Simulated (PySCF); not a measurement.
# C₅H₃NSe: runs on many settings, part 2 of 2

PySCF 2.14.0. Atoms count from 0.

## (5) Shielding tensors: PBE0/6-311G**

Job settings and geometry (Å):

```
{"job": {"kind": "nmr", "xc": "PBE0", "basis": "6-311G**", "pop": false, "scf": {"diis": false, "max_cycle": 61}}, "charge": 0, "multiplicity": 1}
C      2.471243     0.028990     0.610969
C      1.306877     0.046445     0.317834
C     -0.058376     0.054038    -0.025735
C     -0.882655    -1.108041    -0.013932
N     -2.130097    -0.983276    -0.350257
Se    -2.514439     0.706007    -0.764847
C     -0.766969     1.165559    -0.413663
H      3.488432     0.013683     0.866342
H     -0.516868    -2.085306     0.260276
H     -0.388266     2.166555    -0.509514
```

Level: GIAO PBE0/6-311G** NMR shielding, non-relativistic, gas phase.

What it wrote:

```text
final grid: 96224 points
cycle   1  E = -2647.9112630445  dE = -1.474e+00  |g| = 1.748e+00  |ddm| = 3.541e+00
cycle   2  E = -2647.8538565348  dE =  5.741e-02  |g| = 1.025e+00  |ddm| = 1.293e+00
cycle   3  E = -2647.5882706920  dE =  2.656e-01  |g| = 1.523e+00  |ddm| = 2.030e+00
cycle   4  E = -2645.4272940669  dE =  2.161e+00  |g| = 3.233e+00  |ddm| = 5.426e+00
cycle   5  E = -2630.0731466406  dE =  1.535e+01  |g| = 7.477e+00  |ddm| = 1.499e+01
cycle   6  E = -2570.7481433109  dE =  5.933e+01  |g| = 1.286e+01  |ddm| = 8.970e+01
cycle   7  E = -2443.7777895959  dE =  1.270e+02  |g| = 2.252e+01  |ddm| = 9.079e+01
cycle   8  E = -2343.4915871565  dE =  1.003e+02  |g| = 3.003e+01  |ddm| = 6.362e+01
cycle   9  E = -2115.2132233670  dE =  2.283e+02  |g| = 2.545e+01  |ddm| = 9.070e+01
cycle  10  E = -2125.7284108640  dE = -1.052e+01  |g| = 3.036e+01  |ddm| = 1.489e+02
[... 41 cycles left out ...]
cycle  52  E = -2195.3813533123  dE = -2.602e+02  |g| = 3.085e+01  |ddm| = 1.313e+02
cycle  53  E = -1935.1701687295  dE =  2.602e+02  |g| = 2.890e+01  |ddm| = 1.313e+02
cycle  54  E = -2195.3813533123  dE = -2.602e+02  |g| = 3.085e+01  |ddm| = 1.313e+02
cycle  55  E = -1935.1701687294  dE =  2.602e+02  |g| = 2.890e+01  |ddm| = 1.313e+02
cycle  56  E = -2195.3813533123  dE = -2.602e+02  |g| = 3.085e+01  |ddm| = 1.313e+02
cycle  57  E = -1935.1701687295  dE =  2.602e+02  |g| = 2.890e+01  |ddm| = 1.313e+02
cycle  58  E = -2195.3813533123  dE = -2.602e+02  |g| = 3.085e+01  |ddm| = 1.313e+02
cycle  59  E = -1935.1701687295  dE =  2.602e+02  |g| = 2.890e+01  |ddm| = 1.313e+02
cycle  60  E = -2195.3813533123  dE = -2.602e+02  |g| = 3.085e+01  |ddm| = 1.313e+02
cycle  61  E = -1935.1701687295  dE =  2.602e+02  |g| = 2.890e+01  |ddm| = 1.313e+02
SCF not converged, last energy = -1935.1701687295
```

Wall time 45 s (1 thread of Arm Neoverse V2, shared host); peak memory 0.68 GiB.

Why it failed: The SCF swings between two densities 260.21 Eh apart: plain iteration without DIIS overshoots. The remedy is to turn DIIS on. Numbers printed on the way are no properties of the molecule.

## (6) Nuclear shieldings: B3LYP/def2-TZVP

Same as in step 5 but for these lines:

```diff
@@ -1,2 +1,2 @@
-{"job": {"kind": "nmr", "xc": "PBE0", "basis": "6-311G**", "pop": false, "scf": {"diis": false, "max_cycle": 61}}, "charge": 0, "multiplicity": 1}
+{"job": {"kind": "nmr", "xc": "B3LYP", "basis": "def2-TZVP", "pop": true, "scf": {"aux": "def2-universal-jkfit"}}, "charge": 0, "multiplicity": 1}
 C      2.471243     0.028990     0.610969
```

Method: GIAO B3LYP/def2-TZVP NMR shielding, non-relativistic, gas phase.

What it wrote:

```text
final grid: 96224 points
cycle   1  E = -2648.6095940639  dE =  4.272e-01  |g| = 5.944e-01  |ddm| = 4.152e+00
cycle   2  E = -2648.5127819189  dE =  9.681e-02  |g| = 8.523e-01  |ddm| = 1.388e+00
cycle   3  E = -2648.6621012766  dE = -1.493e-01  |g| = 2.317e-01  |ddm| = 9.832e-01
cycle   4  E = -2648.6742379734  dE = -1.214e-02  |g| = 7.479e-02  |ddm| = 2.361e-01
cycle   5  E = -2648.6754606781  dE = -1.223e-03  |g| = 3.201e-02  |ddm| = 1.060e-01
cycle   6  E = -2648.6757311440  dE = -2.705e-04  |g| = 1.220e-02  |ddm| = 3.735e-02
cycle   7  E = -2648.6757642309  dE = -3.309e-05  |g| = 4.267e-03  |ddm| = 1.013e-02
cycle   8  E = -2648.6757684873  dE = -4.256e-06  |g| = 9.026e-04  |ddm| = 3.215e-03
cycle   9  E = -2648.6757686601  dE = -1.728e-07  |g| = 3.835e-04  |ddm| = 9.149e-04
cycle  10  E = -2648.6757686911  dE = -3.105e-08  |g| = 1.618e-04  |ddm| = 4.303e-04
cycle  11  E = -2648.6757686985  dE = -7.338e-09  |g| = 4.434e-05  |ddm| = 1.909e-04
cycle  12  E = -2648.6757686989  dE = -4.638e-10  |g| = 1.469e-05  |ddm| = 5.409e-05
converged SCF energy = -2648.6757686989

GIAO shielding tensors (ppm)
atom      isotropic    diamagn.    paramagn.     s11        s22        s33       span
  0 C      102.791     282.204    -179.413     37.268     58.862    212.244    174.977
  1 C      104.827     260.704    -155.877      8.074      9.482    296.924    288.850
  2 C       59.714     245.388    -185.674     -9.704     56.234    132.613    142.317
  3 C       17.464     255.962    -238.497    -63.567     11.297    104.663    168.230
  4 N     -111.566     316.152    -427.718   -365.940   -169.506    200.749    566.689
  5 Se     803.212    3002.646   -2199.434    352.551    948.300   1108.784    756.233
  6 C       12.013     256.095    -244.082    -99.413     -1.169    136.621    236.034
  7 H       29.403      30.561      -1.158     25.143     26.031     37.034     11.891
  8 H       23.122      30.795      -7.673     20.170     23.257     25.939      5.769
  9 H       22.852      30.617      -7.765     19.177     22.163     27.216      8.039
```

Run time: 40 s. Hardware: 1 thread of Arm Neoverse V2, shared host; peak memory 0.97 GiB.

The references, computed at this level on geometries of the same kind, shield at (ppm): ¹H TMS 32.10, ¹³C TMS 184.7, ¹⁵N NH3 265.0. Their shielding less the atom's gives the shift. The references are single molecules in the gas phase, so shifts against H2O, NH3, PH3, H3PO4 or CFCl3 are not on the usual liquid scales and can be off by tens of ppm.

| atoms | environment | σ (ppm) | δ (ppm) |
| --- | --- | --- | --- |
| C6 | aromatic CH next to the ring selenium | 12.0 | 172.7 |
| C3 | aromatic CH next to a ring nitrogen | 17.5 | 167.2 |
| C2 | substituted aromatic carbon | 59.7 | 125.0 |
| C0 | terminal alkyne carbon | 102.8 | 81.9 |
| C1 | alkyne carbon | 104.8 | 79.8 |
| H9 | hydrogen on an aromatic CH next to the ring selenium | 22.85 | 9.25 |
| H8 | hydrogen on an aromatic CH next to a ring nitrogen | 23.12 | 8.98 |
| H7 | hydrogen on a terminal alkyne carbon | 29.40 | 2.70 |
| N4 | pyridine-type nitrogen of an azole | -111.6 | 376.6 |
| Se5 | selenium bonded to C, N, in a 5-membered ring | 803 | – |

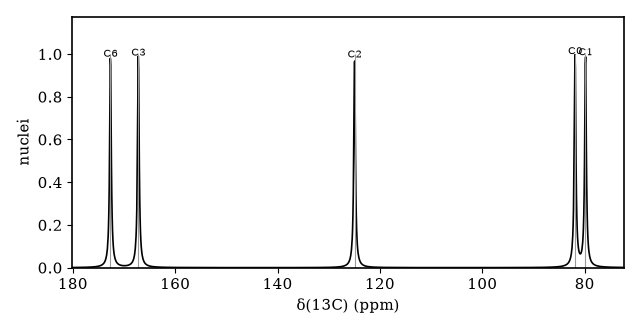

¹³C lines at the computed shifts, without couplings. Lines are broadened to a width of 0.37 ppm (Lorentzian).

The run also stored atomic charges by several schemes (e):

| atoms | Mulliken | IAO | Hirshfeld | ESP fit |
| --- | --- | --- | --- | --- |
| C0 | -0.11 | -0.23 | -0.10 | -0.34 |
| C1 | -0.04 | -0.02 | -0.05 | -0.18 |
| C2 | -0.06 | -0.07 | -0.02 | 0.37 |
| C3 | -0.06 | -0.01 | 0.01 | 0.02 |
| N4 | -0.31 | -0.47 | -0.21 | -0.38 |
| Se5 | 0.35 | 0.57 | 0.23 | 0.27 |
| C6 | -0.25 | -0.33 | -0.08 | -0.45 |

ESP fit charges:

| atom | value (e) |
| --- | --- |
| C0 | -0.34 |
| C1 | -0.18 |
| C2 | 0.37 |
| C3 | 0.02 |
| N4 | -0.38 |
| Se5 | 0.27 |
| C6 | -0.45 |
| H7 | 0.29 |
| H8 | 0.13 |
| H9 | 0.26 |

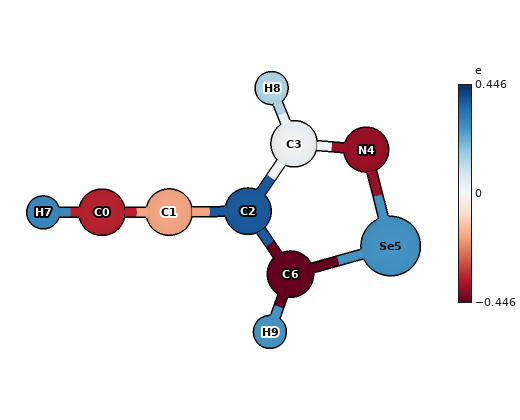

ESP fit charges, as colours on the atoms.

Mayer bond orders: C0–C1 2.90, C1–C2 1.16, C2–C3 1.21, C3–N4 1.70, N4–Se5 1.19, Se5–C6 1.30, C6–C2 1.58.

Ring of atoms C2, C3, N4, Se5, C6: NICS(0) -12.3, NICS(1) -10.0, NICS(1)zz -26.4 ppm (means of both faces).

## (7) Comparing the runs: electronic excitations

Excitations and ground-state properties, with basis size and wall time:

| run | lowest singlet (eV) | brightest (eV) | f | gap (eV) | α (Å³) | μ (D) | functions | time |
| --- | --- | --- | --- | --- | --- | --- | --- | --- |
| X3LYP/6-31G* | 4.81 | 4.81 | 0.174 | 5.30 | 10.91 | 1.94 | 122 | 17 s |
| KT2/def2-SVPD | 4.36 | 5.64 | 0.215 | 3.68 | 13.83 | 1.70 | 185 | 40 s |

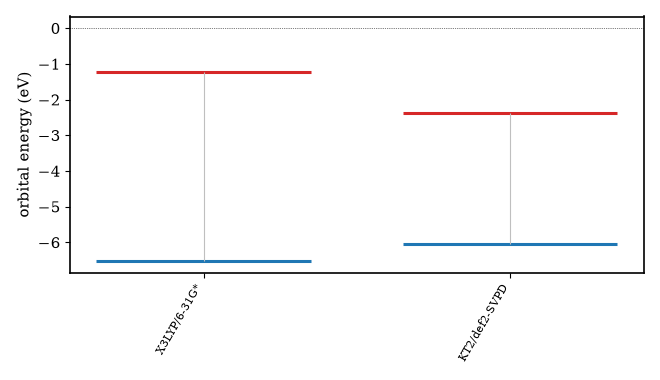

HOMO (blue) and LUMO (red) run by run.

## (8) Results

This closing draws on all 2 parts.

| quantity | value |
| --- | --- |
| lowest singlet (X3LYP/6-31G*) | 4.81 eV (258 nm), f = 0.174 |
| lowest triplet | 3.39 eV |
| largest coupling of the table (B97-2/def2-TZVP) | ¹J(C,H) C0–H7, 237.4 Hz |
| ¹³C shifts against TMS (B3LYP/def2-TZVP) | 172.7, 167.2, 125.0, 81.9, 79.8 ppm |
| ¹H shifts against TMS (B3LYP/def2-TZVP) | 9.25, 8.98, 2.70 ppm |
| ¹⁵N shifts against NH3 (B3LYP/def2-TZVP) | 376.6 ppm |
| shieldings of Se (B3LYP/def2-TZVP) | Se5 803.2 ppm |
| range of the lowest singlet | 4.36 to 4.81 eV |
| property runs in this session | 5, of which 1 failed and 0 gave unsound results |

In words: Single values in the summary come from the first run of each kind that ended normally (X3LYP/6-31G*; B97-2/def2-TZVP; B3LYP/def2-TZVP), which need not be the best level. The lowest singlet, at 4.81 eV, is HOMO→LUMO 0.90 and is bright. The lowest triplet lies 1.42 eV below the lowest singlet (triplets in Tamm-Dancoff, singlets in full TDDFT). In the run at B97-2/def2-TZVP, the largest coupling of the table is C0–H7, 237.4 Hz, of which the Fermi-contact term gives 238.5 Hz. At B3LYP/def2-TZVP: The widest tensor belongs to Se5: span 756 ppm, with a paramagnetic part of -2199 ppm. NICS(1)zz of -26 ppm above the planar ring from C2 marks a diatropic (aromatic) ring current. The lowest singlet runs from 4.36 eV (KT2/def2-SVPD) to 4.81 eV (X3LYP/6-31G*), while the orbital gap spans 3.68 to 5.30 eV. The lowest state need not be the same one in every run. The runs solved for a few states only, so the brightest column depends on that window. Spin-orbit coupling is left out, which matters for shieldings and couplings at and beside the heavy atoms. Couplings from bases without tight functions are rough.
